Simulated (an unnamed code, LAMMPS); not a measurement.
# Energy and forces of Ni59Al41 (at. %) with crystalline order left by the classical run (68 atoms)

Aim: energy, forces and density of states of Ni59Al41 (at. %) with crystalline order left by the classical run (68 atoms) at a fixed geometry.

Program: the unnamed code. Level of theory: Kohn-Sham DFT, LDA, PAW (set soft_2), plane waves. Results are calculated unless marked as measured.

**1. Starting point**

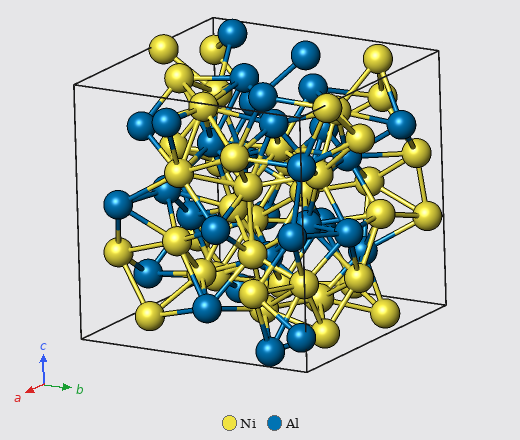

The starting structure, seen slightly off an axis (nickel yellow, aluminium blue). Some periodic images of atoms are drawn too.

The cell holds 68 atoms: 40 Ni and 28 Al. Its edges and angles: a = 9.535 Å, b = 9.535 Å, c = 9.535 Å, α = 90.0°, β = 90.0°, γ = 90.0°. 68 atoms (40 Ni, 28 Al) placed at random at 5.03 g/cm³, melted at 2400 K for 10 ps at fixed volume with the EAM Ni-Al-H potential (Angelo, Moody and Baskes, Modell. Simul. Mater. Sci. Eng. 3, 289 (1995)). Quenched from 2400 K to 300 K at 100 K/ps and zero pressure, held 5 ps.

What the set-up can't give: The quench rate of 100 K/ps far exceeds what a furnace or splat quench reaches, so expect more defects and frozen-in strain than in a real sample. The network of bonds at the start is that of the classical potential that made the cell, and needn't be the one that DFT or experiment would give.

**2. Making the structure**

A classical potential supplies the starting structure, since it reaches far longer times than DFT.

This step: classical MD, EAM Ni-Al-H potential (Angelo, Moody and Baskes, Modell. Simul. Mater. Sci. Eng. 3, 289 (1995)) (LAMMPS 22 Jul 2025 - Update 4).

Input file in.lmp:

```
# melt-quench of Ni40Al28
units metal
atom_style atomic
boundary p p p
region box block 0 10.0782 0 10.0782 0 10.0782
create_box 2 box
mass 1 58.6934   # Ni
mass 2 26.9815   # Al
create_atoms 1 random 40 52263 NULL overlap 1.78 maxtry 2000
create_atoms 2 random 28 52270 NULL overlap 1.78 maxtry 2000
pair_style eam/alloy
pair_coeff * * NiAlH_jea.eam.alloy Ni Al
neigh_modify delay 0 every 1 check yes
thermo_style custom step time temp pe press density
thermo_modify norm yes
timestep 0.002
thermo 100
min_style cg
minimize 1e-4 1e-4 200 2000
reset_timestep 0
velocity all create 2400 52264 mom yes dist gaussian
fix lim all nve/limit 0.05
fix lan all langevin 2400 2400 0.2 52265 zero yes
thermo 500
run 1000 post no
unfix lim
unfix lan
thermo 833
fix md all nvt temp 2400 2400 0.2
run 5000 post no
unfix md
thermo 1050
fix md all npt temp 2400 300 0.2 iso 0 0 2
run 10500 post no
unfix md
thermo 1250
fix md all npt temp 300 300 0.2 iso 0 0 2
run 2500 post no
unfix md
write_dump all custom glass.dump id type xs ys zs modify sort id
```

Run with:

```console
> lmp -in in.lmp -log none -nocite
```

Numbers of over 12 decimals in the logs are rounded to 6 here.

Output:

```text
LAMMPS (22 Jul 2025 - Update 4)
Created orthogonal box = (0 0 0) to (10.0782 10.0782 10.0782)
Created 40 atoms
Created 28 atoms
   Step          Time           Temp          PotEng         Press         Density
         0   0              0             -2.3568522      355687.91      5.0350908
        82   0.164          0             -4.1828353     -104430.62      5.0350908
Minimization stats:
  Stopping criterion = energy tolerance
  Energy initial, next-to-last, final =
     -2.35685222181487  -4.18243974008261    -4.182835317159
  Force two-norm initial, final = 78.093229 0.4584129
  Iterations, force evaluations = 82 110
   Step          Time           Temp          PotEng         Press         Density
         0   0              2400          -4.1828353     -82742.556      5.0350908
       500   1              1820.3937     -3.8309874     -11009.96       5.0350908
      1000   2              2368.9356     -3.8947098     -44848.892      5.0350908
   Step          Time           Temp          PotEng         Press         Density
      1000   2              2368.9356     -3.8947098     -44848.892      5.0350908
      1666   3.332          2190.5329     -3.8367687      9388.0893      5.0350908
      2499   4.998          2142.305      -3.9146978     -48966.138      5.0350908
      3332   6.664          2480.8539     -3.8401024     -8179.5044      5.0350908
      4165   8.33           2364.424      -3.8713403     -14598.731      5.0350908
      4998   9.996          2684.1985     -3.8388529     -18936.766      5.0350908
      5831   11.662         2094.7473     -3.8958371     -37469.767      5.0350908
[... 1 line left out ...]
   Step          Time           Temp          PotEng         Press         Density
[... 12 lines left out ...]
   Step          Time           Temp          PotEng         Press         Density
     16500   33             304.75366     -4.2879359     -4032.6264      5.916419
     17500   35             266.79681     -4.295959      -684.84351      5.9558169
     18750   37.5           269.70779     -4.2979016     -6116.5094      5.9227752
     19000   38             351.2588      -4.2958045     -4712.9416      5.9454142
```

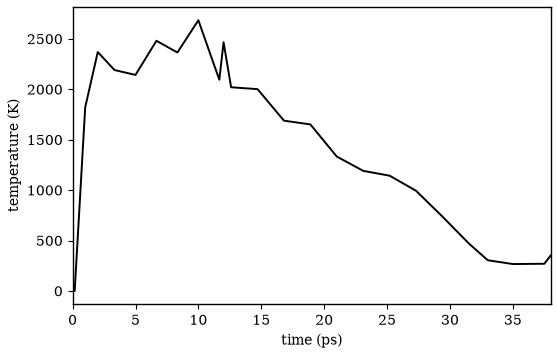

Temperature against time.

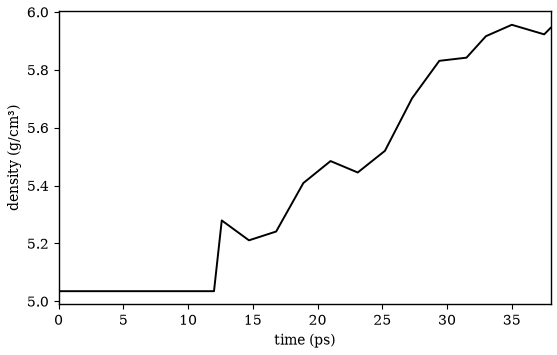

Density against time.

**3. Plane-wave single point**

One self-consistent run at the given positions yields energy and forces.

Input file input.yaml:

```yaml
crystal:
  lattice:
    - [9.53509, 0.0, 0.0]
    - [0.0, 9.53509, 0.0]
    - [0.0, 0.0, 9.53509]
  atoms:
    - { symbol: Ni, position: [0.20117, 0.85424, 0.002], spin: 0.6 }
    - { symbol: Ni, position: [0.63539, 0.31498, 0.20438], spin: 0.6 }
    - { symbol: Ni, position: [0.0068, 0.0068, 0.87591], spin: 0.6 }
    - { symbol: Ni, position: [0.25788, 0.31652, 0.31657], spin: 0.6 }
    - { symbol: Ni, position: [0.06446, 0.92811, 0.60541], spin: 0.6 }
    - { symbol: Ni, position: [0.54596, 0.79215, 0.63031], spin: 0.6 }
    - { symbol: Ni, position: [0.8443, 0.21077, 0.07714], spin: 0.6 }
    - { symbol: Ni, position: [0.04441, 0.77149, 0.80082], spin: 0.6 }
    - { symbol: Ni, position: [0.23361, 0.42108, 0.07002], spin: 0.6 }
    - { symbol: Ni, position: [0.75761, 0.42099, 0.90433], spin: 0.6 }
    - { symbol: Ni, position: [0.40054, 0.78793, 0.84281], spin: 0.6 }
    - { symbol: Ni, position: [0.2309, 0.04897, 0.20798], spin: 0.6 }
    - { symbol: Ni, position: [0.52985, 0.39843, 0.44389], spin: 0.6 }
    - { symbol: Ni, position: [0.56741, 0.99474, 0.80339], spin: 0.6 }
    - { symbol: Ni, position: [0.77213, 0.98094, 0.97594], spin: 0.6 }
    - { symbol: Ni, position: [0.58331, 0.82376, 0.01998], spin: 0.6 }
    - { symbol: Ni, position: [0.93708, 0.73258, 0.25613], spin: 0.6 }
    - { symbol: Ni, position: [0.36119, 0.66312, 0.07886], spin: 0.6 }
    - { symbol: Ni, position: [0.0549, 0.96205, 0.36016], spin: 0.6 }
    - { symbol: Ni, position: [0.85874, 0.36813, 0.66369], spin: 0.6 }
    - { symbol: Ni, position: [0.1869, 0.12944, 0.49811], spin: 0.6 }
    - { symbol: Ni, position: [0.30486, 0.91144, 0.42742], spin: 0.6 }
    - { symbol: Ni, position: [0.42106, 0.88054, 0.20275], spin: 0.6 }
    - { symbol: Ni, position: [0.42034, 0.07262, 0.61216], spin: 0.6 }
    - { symbol: Ni, position: [0.85883, 0.61786, 0.75729], spin: 0.6 }
    - { symbol: Ni, position: [0.67877, 0.56047, 0.58679], spin: 0.6 }
    - { symbol: Ni, position: [0.35392, 0.23188, 0.82838], spin: 0.6 }
    - { symbol: Ni, position: [0.05993, 0.63071, 0.05271], spin: 0.6 }
    - { symbol: Ni, position: [0.07015, 0.36192, 0.50092], spin: 0.6 }
    - { symbol: Ni, position: [0.81405, 0.06079, 0.30066], spin: 0.6 }
    - { symbol: Ni, position: [0.2704, 0.55353, 0.45858], spin: 0.6 }
    - { symbol: Ni, position: [0.82321, 0.32821, 0.38126], spin: 0.6 }
    - { symbol: Ni, position: [0.704, 0.81221, 0.24388], spin: 0.6 }
    - { symbol: Ni, position: [0.07618, 0.72264, 0.46951], spin: 0.6 }
    - { symbol: Ni, position: [0.39764, 0.02578, 0.98381], spin: 0.6 }
    - { symbol: Ni, position: [0.43241, 0.548, 0.67685], spin: 0.6 }
    - { symbol: Ni, position: [0.40117, 0.2312, 0.11956], spin: 0.6 }
    - { symbol: Ni, position: [0.62767, 0.58322, 0.09774], spin: 0.6 }
    - { symbol: Ni, position: [0.60532, 0.2221, 0.95058], spin: 0.6 }
    - { symbol: Ni, position: [0.69975, 0.58491, 0.33033], spin: 0.6 }
    - { symbol: Al, position: [0.15875, 0.18407, 0.00293] }
    - { symbol: Al, position: [0.91869, 0.1305, 0.52379] }
    - { symbol: Al, position: [0.02359, 0.22279, 0.25965] }
    - { symbol: Al, position: [0.97643, 0.96443, 0.12504] }
    - { symbol: Al, position: [0.47812, 0.43173, 0.94523] }
    - { symbol: Al, position: [0.08131, 0.50692, 0.28246] }
    - { symbol: Al, position: [0.61585, 0.64282, 0.82964] }
    - { symbol: Al, position: [0.7907, 0.16446, 0.80331] }
    - { symbol: Al, position: [0.20116, 0.76313, 0.23612] }
    - { symbol: Al, position: [0.5977, 0.05437, 0.15905] }
    - { symbol: Al, position: [0.47497, 0.69053, 0.40143] }
    - { symbol: Al, position: [0.42431, 0.48232, 0.23792] }
    - { symbol: Al, position: [0.09367, 0.53875, 0.66263] }
    - { symbol: Al, position: [0.57234, 0.93471, 0.4268] }
    - { symbol: Al, position: [0.24609, 0.59044, 0.86456] }
    - { symbol: Al, position: [0.8548, 0.47252, 0.14416] }
    - { symbol: Al, position: [0.27789, 0.75395, 0.6257] }
    - { symbol: Al, position: [0.65715, 0.18344, 0.52165] }
    - { symbol: Al, position: [0.58118, 0.34313, 0.70593] }
    - { symbol: Al, position: [0.99971, 0.40702, 0.9043] }
    - { symbol: Al, position: [0.44142, 0.15375, 0.35926] }
    - { symbol: Al, position: [0.32659, 0.31828, 0.58808] }
    - { symbol: Al, position: [0.83394, 0.84792, 0.46776] }
    - { symbol: Al, position: [0.79431, 0.87251, 0.73491] }
    - { symbol: Al, position: [0.83517, 0.73612, 0.00398] }
    - { symbol: Al, position: [0.9032, 0.55035, 0.47531] }
    - { symbol: Al, position: [0.25364, 0.98367, 0.77366] }
    - { symbol: Al, position: [0.08602, 0.22382, 0.72221] }
magnetization:
  spin_polarized: true
kpoints:
  mp_grid: { grid: [2, 2, 2] }
hamiltonian:
  xc: lda
scf:
  occupations: { method: methfessel_paxton, width: 0.15 }
  lower_state_search: "off"
output:
  forces: true
  stress: true
  populations: intrinsic
  dos:
    method: { smearing: { sigma: 0.08 } }
    de: 0.1
    projected: { site_lists: { Al: [Al], Ni: [Ni] } }
  eigenvalues: true
  write_density: true
  write_potential: true
  volumetric_format: npy
```

Run with:

```console
> dft run input.yaml --threads 8 --pin off --max-ram 15872MiB --backend cpu --events-out ev --progress --plain --runs-dir out
```

Output:

```text
Engine: dft, x86_64-unknown-linux-gnu
Pseudopotentials: kind: paw
Pseudopotential: Ni, paw, valence charge 18, recommended cutoff 420 eV (normal), Ni.paw
Pseudopotential: Al, paw, valence charge 3, recommended cutoff 420 eV (normal), Al.paw
Functional definition: SPW92
  exchange = slater_x
  correlation = pw_c
Crystal: 68 atoms, lattice volume = 866.911 Å³
Basis set: ecut = 420 eV, 16879 PW (Γ)
Bands: 497, of which v1, the nominal top of the filled ones, is band 402 counted from 1 (401 counted from 0)
Symmetry: 1 space group operations
Space group: P1 (ITA 1), of the structure as read, at distance tolerance 9.5e-5 Å
Magnetic group: BNS 1.1 (UNI 1), of the structure as read, at distance tolerance 9.5e-5 Å
k-points: 8
Non-local potential: Ni, projectors of the file, l = 0: 3, l = 1: 2, l = 2: 3, l = 3: 1
Non-local potential: Al, projectors of the file, l = 0: 2, l = 1: 2, l = 2: 1
PAW form: soft (Blöchl's): semilocal exchange-correlation on the pseudo side does not see the compensation charge
PAW frozen core: Ni, regenerated for the run's functional, and the local potential with it (the file was generated under x = pbe(κ = 0.804, μ = 0.219515), c = pbe(β = 0.066725))
PAW frozen core: Al, regenerated for the run's functional, and the local potential with it (the file was generated under x = pbe(κ = 0.804, μ = 0.219515), c = pbe(β = 0.066725))
PAW one-centre angular grid: Ni, 590 points (default); XC on 64 Gauss nodes
PAW one-centre angular grid: Al, 110 points (default); XC on 64 Gauss nodes
Initial density: superposition of atomic densities (chi_scale 0.1, normalization cell)
Starting moments: Σ|m| = 24 μB on 40 of 68 sites
Initial wavefunctions: pseudopotential atomic-orbital guess
Functional: x = slater, c = lda
SCF iter   1: F=—  HF=-245335.954981 eV  |F-HF|=—  |Δ(HF+E_count)|=         —  Δρ=9.79e-2 (↑2.42e-2 ↓9.79e-2)  dr2=1.52e2  dr2_m=1.35e1  M=5.650 μB ∫|m|=6.687 μB  β_m=0.30  ethr=3.10e-3  ⟨swp⟩=5.1  Hψ=28511  notcnv=0  defer=219
preconditioner: auto → Kerker (q_TF=auto, 2.694 Å⁻¹)  [metal: Δε(μ)=0.002 eV  Ē_g=7.099 eV  σ=0.150 eV  W_gap=0.01  n_scr=256 (ndim 8)  ℏωp=27.7 eV  f_vac=0.000  D(μ)=31.62/eV (n_scr^D=250)]
spin=Collinear: Kerker preconditioning applied to the charge; magnetization (m = ρ↑ − ρ↓) channel mixes plain (no charge-response kernel on spin).
SCF iter   2: F=—  HF=-245324.800429 eV  |F-HF|=—  |Δ(HF+E_count)|=    1.12e1  S|Δr|=    0.00e0  Δρ=3.86e-2 (↑3.86e-2 ↓2.44e-2)  dr2=2.46e1  dr2_m=5.00e0  M=7.047 μB ∫|m|=8.273 μB  β_m=0.30  ethr=3.10e-3  ⟨swp⟩=3.0  Hψ=12886  notcnv=0  defer=1239
SCF iter   3: F=—  HF=-245321.166431 eV  |F-HF|=—  |Δ(HF+E_count)|=    3.63e0  S|Δr|=    0.00e0  Δρ=3.62e-2 (↑1.83e-2 ↓3.62e-2)  dr2=2.81e1  dr2_m=4.05e0  M=5.238 μB ∫|m|=6.423 μB  β_m=0.30  ethr=3.06e-3  ⟨swp⟩=2.5  Hψ=10975  notcnv=0  defer=1228
SCF iter   4: F=—  HF=-245317.120122 eV  |F-HF|=—  |Δ(HF+E_count)|=    4.05e0  S|Δr|=    0.00e0  Δρ=5.07e-2 (↑3.36e-2 ↓5.07e-2)  dr2=5.44e1  dr2_m=2.40e0  M=6.490 μB ∫|m|=7.573 μB  β_m=0.30  ethr=3.06e-3  ⟨swp⟩=3.6  Hψ=12030  notcnv=0  defer=1228
SCF iter   5: F=—  HF=-245315.570393 eV  |F-HF|=—  |Δ(HF+E_count)|=    1.55e0  S|Δr|=    0.00e0  Δρ=2.56e-2 (↑2.56e-2 ↓2.08e-2)  dr2=1.22e1  dr2_m=1.31e0  M=5.347 μB ∫|m|=6.443 μB  β_m=0.30  ethr=3.06e-3  ⟨swp⟩=2.2  Hψ=9324  notcnv=0  defer=1218
SCF iter   6: F=—  HF=-245315.346914 eV  |F-HF|=—  |Δ(HF+E_count)|=   2.23e-1  S|Δr|=    0.00e0  Δρ=1.98e-2 (↑1.98e-2 ↓6.74e-3)  dr2=2.83e0  dr2_m=9.23e-1  M=4.616 μB ∫|m|=5.632 μB  β_m=0.30  ethr=1.52e-3  ⟨swp⟩=2.0  Hψ=6893  notcnv=0  defer=1218
SCF iter   7: F=—  HF=-245315.417703 eV  |F-HF|=—  |Δ(HF+E_count)|=   7.08e-2  S|Δr|=    0.00e0  Δρ=1.46e-2 (↑1.46e-2 ↓6.12e-3)  dr2=1.15e0  dr2_m=6.75e-1  M=4.099 μB ∫|m|=5.028 μB  β_m=0.30  ethr=3.52e-4  ⟨swp⟩=1.5  Hψ=6802  notcnv=0  defer=1218
[...]
SCF iter  42: F=-245315.507583 eV  HF=-245315.507583 eV  |F-HF|=1.82e-8  |Δ(HF+E_count)|=   4.74e-9  S|Δr|=    0.00e0  Δρ=8.31e-7 (↑8.31e-7 ↓8.12e-7)  dr2=1.96e-8  dr2_m=8.11e-10  M=-0.000 μB ∫|m|=0.000 μB  β_m=0.41  ethr=1.11e-12  ⟨swp⟩=5.0  Hψ=39455  notcnv=0
SCF iter  43: F=-245315.507583 eV  HF=-245315.507583 eV  |F-HF|=7.71e-8  |Δ(HF+E_count)|=   2.33e-9  S|Δr|=    0.00e0  Δρ=1.56e-6 (↑1.56e-6 ↓1.46e-6)  dr2=7.87e-8  dr2_m=5.44e-10  M=-0.000 μB ∫|m|=0.000 μB  ethr=1.11e-12  ⟨swp⟩=5.0  Hψ=39641  notcnv=0
WARN: the starting moments were not kept: the SCF closed with an absolute magnetisation of 1.1e-4 μB, where they sum to 24 μB in size (40 sites). That is at most 0.1 of that sum. Measured as dr2_m measures the in/out step, that magnetisation stands 1.6e-9 eV from none, [...]
SCF 1 converged in 43 iterations: F = -245315.507583 eV  dr2 = 7.87e-8
[...]
this state was not tested for a lower state beside it, because cold or Methfessel-Paxton smearing, or corrected tetrahedra, fill the levels in a way that the test cannot read (fill_not_monotonic; see scf.lower_state_search)
SCF converged after 43 iterations
Magnetization: -0.0000 μB (402.0000 up, 402.0000 down)
Absolute magnetization: 0.0001 μB (∫|ρ↑−ρ↓|, with the PAW one-centre terms)
Spin contamination: 0.0000 ħ² per cell (⟨S²⟩ above its minimum at these occupations)
Per-site moments (μB) at R_I (Å): [(3.464738212911441e-6, 0.988118), (-9.641913432341705e-6, 1.016097), (-8.069758454314066e-7, 0.982707), (2.513899879686328e-7, 0.974412), (-1.799161457932009e-6, 0.970033), [...]
Free energy (F): -245315.507583 eV
Harris-Foulkes:  -245315.507583 eV  (|F-HF|=7.71e-8)
Internal energy: -245315.502503 eV  (E = F + TS)
E sigma→0 (E₀):  -245315.506313 eV
Entropy (-TS):   -0.005080 eV (-0.075 meV/atom)
Fermi energy:    12.746187 eV
Step filling:    the computed levels leave a gap of 0.0013 eV = 0.0 smearing widths at the electron count; against every level under it full and every level over it empty, smearing changes F+E_penalty+E_count by -7.296 meV and its σ→0 estimate by -6.026 meV
--- Per-component energies (eV) ---
  E_band       = -14261.148170
  E_kinetic    = 12064.805618
  E_local      = -195471.118047  (includes V_loc(G=0)·N_el)
  E_nonlocal   = 25923.344588
  E_hartree    = 84876.851090
  E_xc         = -4496.808760
  E_vxc        = -5215.628011  (∫ρ·V_xc dr)
  E_paw        = -75032.699615  (= ΣΔE_a)
  E_vpaw       = -21316.293584  (= ΣTr[D̂ρ^β])
  E_aug_tail   = 0.017595  (compensation charges beyond the density's cutoff)
  E_ewald      = -93198.819853
  E_core_change = 18.924881  (= ΣΔE_core)
  E_smearing   = -0.005080  (= −TS)
  E_closure    = -0.000000  (closes the sum)
  Σ components = -245315.507583   (vs F -245315.507583, Δ=0.00e0)
--- Forces (eV/Å), atoms counted from 1 ---
  atom   1  Ni    -0.12803496     0.46171560    -0.09572369
  atom   2  Ni     0.03514613     0.28443428     0.10544075
  atom   3  Ni     0.07147323     0.52191498    -0.47922782
  atom   4  Ni    -0.53475874    -0.21214067     0.40558794
  atom   5  Ni    -0.41643258     0.45547090     0.69669999
  atom   6  Ni     0.21246589     0.27041872    -0.07599417
  atom   7  Ni    -0.05725137     0.08160182    -0.29935462
  atom   8  Ni     0.87111725    -0.57466451     0.31878339
  atom   9  Ni    -0.27455051     0.25990738    -0.41886244
  atom  10  Ni    -0.77011171     0.26608056     0.11258690
  atom  11  Ni     0.13052190     0.22417403     0.18266060
  atom  12  Ni    -0.10187502     0.27566885    -0.31442429
  atom  13  Ni     0.11634193     0.16540498     0.52103772
  atom  14  Ni     0.28639045     0.06824593     0.04571587
[...]
atom  67  Al    -0.31688737     0.44539585     0.53092729
  atom  68  Al     0.44029992    -0.58763559    -0.24669785
  max |Σ_I F_I| component: 6.21e-5 eV/Å
--- Stress (GPa, compression-positive) ---
      -12.123416      -0.262756       0.724117
       -0.262756     -12.885041       0.795246
        0.724117       0.795246     -11.158918
  P = ⅓ Tr σ = -12.0558 GPa (-120.558 kbar)
--- Band table (eV; the first three rows and the last of 16) ---
  k-point 0 ↑: bands = ["-89.5938", "-89.5603", "-89.5287", "-89.4761", [... 481 levels ...], "19.5774", "19.6595", "19.6868", "19.7563", "19.8237", "19.9129", "19.9582", "20.0005", "20.0179", "20.0437", "20.2002", "20.2407"]
[...]
--- intrinsic populations: 68 sites ---
  site symbol       q [e]    m [muB]
     0     Ni     17.7633     0.0000
     1     Ni     17.7065    -0.0000
     2     Ni     17.7208    -0.0000
[...]
67     Al      3.2339     0.0000
  spilling = -0.000000 (of n_electrons = 804.000000)
```

Elapsed: 4.1 min, on 8 threads of Intel Xeon Platinum 8488C (Sapphire Rapids), shared host; peak memory 12 GiB.

The program notes that starting moments were not kept, it cut back its work space to fit the memory limit and the stability of the SCF solution was not settled.

Numbers from this run:

| Quantity | Value |
| --- | --- |
| free energy | -245315.5076 eV |
| free energy per atom | -3607.5810 eV/atom |
| SCF cycles | 43 |
| pressure | -12.06 GPa |
| r.m.s. force component | 0.4799 eV/Å |
| longest force | 1.857 eV/Å |
| Fermi energy | 12.75 eV |
| levels partly filled by over 2 per cent | 94 |

Neighbours are counted within 3.27 Å (Ni-Ni), 3.27 Å (Ni-Al), 3.27 Å (Al-Al).

Length of the force by element and coordination:

```csv
element,coordination,atoms,mean length of the force (eV/Å),spread,least,most
Al,all,28,0.938,0.445,0.0749,1.86
Al,10,1,1.06,0,1.06,1.06
Al,11,5,1.00,0.533,0.0749,1.53
Al,12,9,1.02,0.415,0.273,1.60
Al,13,13,0.851,0.427,0.255,1.86
Ni,all,40,0.593,0.263,0.199,1.14
Ni,10,1,0.199,0,0.199,0.199
Ni,11,10,0.635,0.248,0.298,1.02
Ni,12,16,0.64,0.269,0.265,1.14
Ni,13,10,0.588,0.243,0.233,1.13
Ni,14,3,0.348,0.0537,0.305,0.424
```

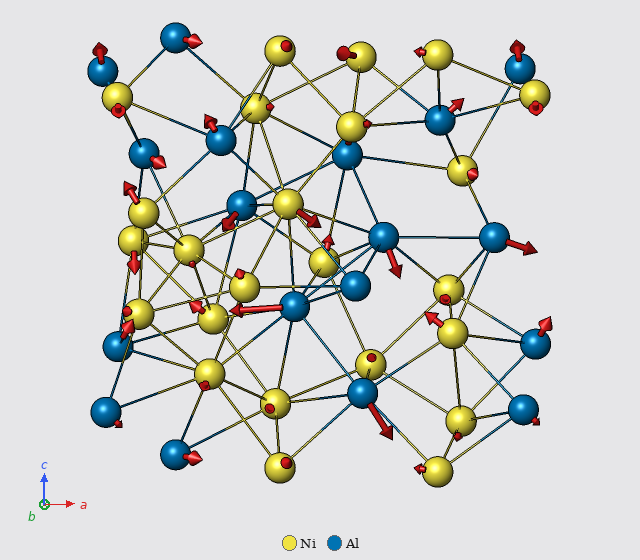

Forces as arrows; the longest in the cell is 1.86 eV/Å. Drawn is a slice 5 Å thick, seen along the normal of the ac plane.

[end of part 1 of 2]

[Logs are printed without paths, hosts, clocks, repeated set-up lines and the standing remarks that a program may print on its own settings, such as how far it seeks lower states.]

[Hosts, paths, dates, database ids (printed as entryN), source tags and the programs' standing remarks are cut or masked in the printed files.]
